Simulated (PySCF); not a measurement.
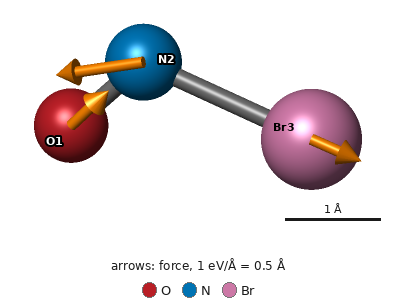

Starting geometry of NOBr with the computed forces as orange arrows. A ball-and-stick model, seen at a tilt.

The start comes from GFN2-xTB. Its atoms were then displaced at random by about 0.01 Å.

All numbers below come from PySCF 2.14.0, density-fitted response routines, PBE0-D3(BJ)/def2-TZVP geometry optimisation, gas phase. 

### What follows when this structure is relaxed?

It isn't relaxed: the largest force vector, on N2, is 2.02 eV/Å. The final displacements follow the starting forces only in part (cosine between the two patterns 0.70). Br3 moves most after the best rigid fit: 0.090 Å. Largest moves by element: Br 0.090 Å, N 0.062 Å, O 0.028 Å. Near-neighbour distances that change, for instance: N2–Br3 1.968 → 2.117 Å, O1–N2 1.154 → 1.126 Å. The energy falls by 0.099 eV in 5 geometry steps.

Run time: the PBE0-D3(BJ)/def2-TZVP geometry optimisation behind this (3 atoms in its input) took 19 s of wall time on one thread of Arm Neoverse V1, with a peak memory of 0.41 GiB. The host was shared with other jobs.
